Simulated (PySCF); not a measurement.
**C3H7FO2Si: density, localisation and related maps**

The calculation's input:

```
{"job": {"kind": "nmr", "xc": "PBE0", "basis": "pcSseg-1"}, "charge": 0, "multiplicity": 1}
O     -0.482168    -0.943553     0.675771
C     -0.172739    -0.057714    -0.084706
C      1.236367     0.291681    -0.458850
C      2.251415    -0.595435     0.224333
F      3.511920    -0.221645    -0.165086
O     -1.085188     0.713278    -0.677775
Si    -2.734815     0.383703    -0.309959
H      1.411743     1.350983    -0.209896
H      1.333721     0.223915    -1.554607
H      2.088742    -1.652048    -0.042932
H      2.171227    -0.509269     1.320003
H     -2.987017     0.590350     1.139881
H     -3.457776     1.398685    -1.119220
H     -3.092332    -0.990333    -0.748885
```

Run with:

```sh
OMP_NUM_THREADS=1 python probes_run.py task.json out
```

Geometry: PBE0-D3(BJ)/def2-SVP.

Theory: PBE0/pcSseg-1, SCF density, gas phase, non-relativistic (PySCF 2.14.0).

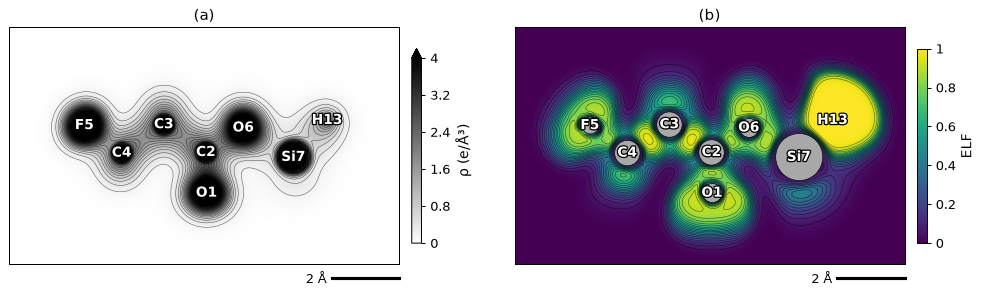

Figure 1. (a) electron density; (b) ELF on the plane of atoms O1, C2 and O6. Grey discs cover the atomic cores in the ELF map.

> Describe what can be read from this map.

- The plane passes through O, C, F, Si and H nuclei.
- C–O (1.21 Å): ρ at the midpoint is about 3.3 e/Å³; the ELF peaks at about 0.85 between the atoms; a short, multiple covalent bond.
- C–F (1.37 Å): the density is about 2.1 e/Å³ at the midpoint, with its minimum of 1.7 e/Å³ about 0.5 Å from C; the ELF peaks at about 0.85 between the atoms (a polar covalent bond).
- C–C (1.50 Å): the density is about 1.8 e/Å³ at the midpoint; the ELF peaks at about 0.95 between the atoms: a shared electron pair.
- Si–O (1.72 Å): ρ is about 0.96 e/Å³ halfway; the ELF peaks at about 0.90 between the atoms (a shared but strongly polarised pair).
- C–O (1.33 Å): ρ at the midpoint is about 2.5 e/Å³; the ELF peaks at about 0.85 between the atoms: a shared but strongly polarised pair.
- The ELF also peaks beside O1, F5 and O6, away from the bonds: lone-pair regions.

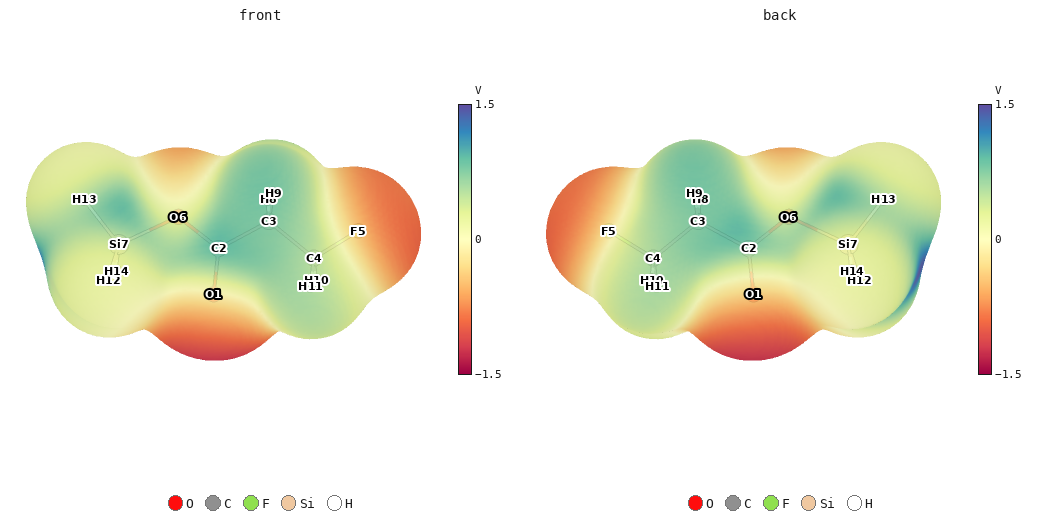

Figure 2. The molecular electrostatic potential painted on the density surface at 0.001 e/bohr³, seen from the front and from behind; red is negative and blue positive.

> Where is the surface potential most negative and most positive?

The most negative region (about −1.2 V) lies over O1, the most positive (about +1.3 V) over Si7. O1 is a likely acceptor of a hydrogen bond.

The PBE0/pcSseg-1 NMR shielding run behind this (14 atoms in its input) took 24 s of wall time on one thread of Arm Neoverse V1, with a peak memory of 0.94 GiB. The host was shared with other jobs, which can slow a run.
